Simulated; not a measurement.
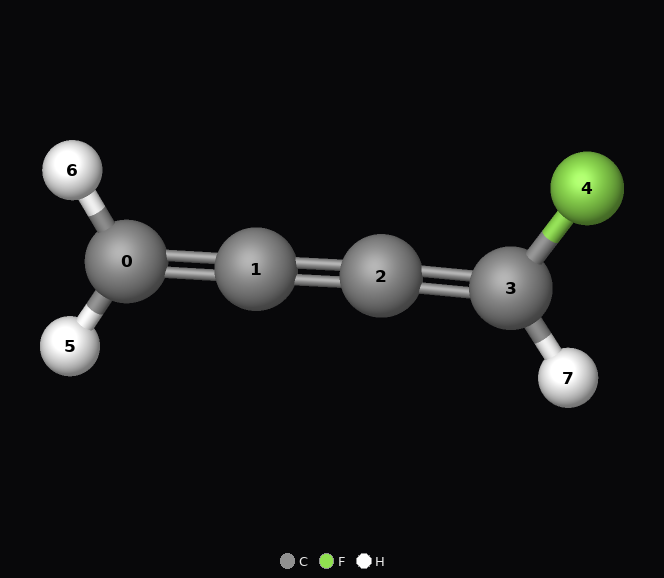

The structure as it stands in the input. Atoms are numbered from 0, in the order of the input.

The calculation was set up as follows.

```yaml
crystal:
  periodic: [false, false, false]
  atoms:
    - {symbol: C, position_ang: [-0.033029, 1.959103, 0.063740]}
    - {symbol: C, position_ang: [-0.009006, 0.651871, 0.019594]}
    - {symbol: C, position_ang: [0.021116, -0.610242, -0.026681]}
    - {symbol: C, position_ang: [0.002260, -1.917548, -0.046630]}
    - {symbol: F, position_ang: [0.979788, -2.638815, -0.603625]}
    - {symbol: H, position_ang: [-0.856147, 2.487684, 0.531684]}
    - {symbol: H, position_ang: [0.770271, 2.546593, -0.366848]}
    - {symbol: H, position_ang: [-0.783055, -2.535748, 0.373066]}
basis:
  gaussian: {orbitals: "6-31G*"}
hamiltonian: {xc: {name: r2SCAN}, dispersion: rvv10}
md: {timestep: 0.5 fs, n_steps: 50, ensemble: nvt_langevin, temperature: 300, initial_velocities: maxwell_boltzmann, friction: 0.01, seed: 465}
```

It was started with:

```sh
dft run in.yaml --threads 2 --pin off --events-out ev --progress --plain --max-ram 4352MiB
```

Output (its end):

```
mean field -6904.85658781 eV, -253.7487993220 hartree, gradient 1.9e-5 eV, S^2 0.000000; 0 other end points of the search recorded, 0 dependent functions left out
the calculation of the forces begins
reference -6904.85659351 eV, -253.7487995315 hartree; 18, 18 occupied and 63, 63 virtual orbitals, 908 factors
908 factors; their error is unknown
mean field -6904.85658781 eV, -253.7487993220 hartree, gradient 1.8e-5 eV, S^2 0.000000; 1 other end points of the search recorded, 0 dependent functions left out
the calculation of the forces begins
reference -6904.85659351 eV, -253.7487995315 hartree; 18, 18 occupied and 63, 63 virtual orbitals, 908 factors
md step    50: t =    25.00 fs  T =   189.4 K  F+E_penalty+E_count = -6904.85658781 eV  E_kin = 0.195864 eV  (50 SCF iters)
Total energy: -6904.85659351 eV, -253.7487995315 hartree
Atom 0 at    -0.039688     2.037368    -0.034853 Å, force     0.009064    -1.050711     0.292901 eV/Å
Atom 1 at    -0.073437     0.699602     0.114532 Å, force     0.133766    -0.294916    -1.272893 eV/Å
Atom 2 at    -0.021581    -0.579848    -0.058322 Å, force     0.569939    -1.300411     0.382882 eV/Å
Atom 3 at     0.052674    -1.945181    -0.096070 Å, force    -1.680854     1.039777     1.235704 eV/Å
Atom 4 at     1.052666    -2.675447    -0.624568 Å, force    -0.033586     0.593256    -0.231471 eV/Å
Atom 5 at    -0.782553     2.683874     0.456627 Å, force     0.359560    -0.151224    -0.301505 eV/Å
Atom 6 at     0.769462     2.475581    -0.655469 Å, force    -0.497702    -0.119756     0.566796 eV/Å
Atom 7 at    -0.735437    -2.650709     0.357055 Å, force     1.139812     1.283986    -0.672415 eV/Å
Dipole moment:    -0.161696     0.143333     0.076542 e Å
```

The run converged.

Time and hardware: the calculation behind this (8 atoms in its input) took 2.8 min of wall time on 2 threads of Arm Neoverse V2. The host was shared, so the time is rough. The program was a development build.
